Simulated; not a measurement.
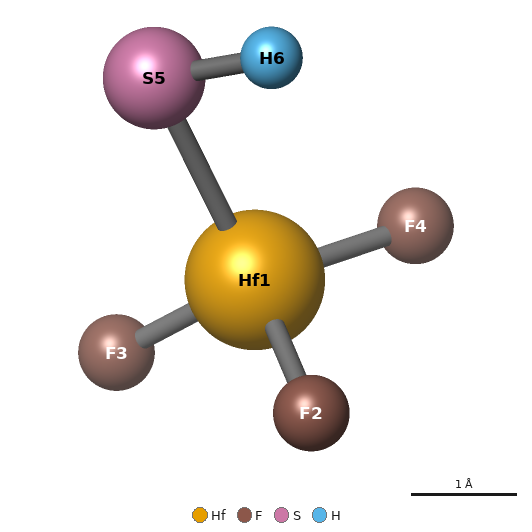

Orthographic view with a scale bar. The species is neutral and a spin singlet. The geometry was computed by an optimisation with PBE0-D4/def2-TZVP.

Give an XYZ file in the frame of the picture: x to the right, y up, z towards the viewer, origin at the mean of the atomic positions.

```xyz
6
F3HHfS
Hf   0.01  -0.44  -0.35
F    0.55  -1.72   0.93
F   -1.32  -1.13  -1.51
F    1.55   0.08  -1.32
S   -0.96   1.50   0.77
H    0.17   1.70   1.48
```

Timing: the PBE0-D4/def2-TZVP relaxation behind this (6 atoms in its input) took 21 s (wall time) on 8 threads of Arm Neoverse V2. The host was shared, and the program was a development build.
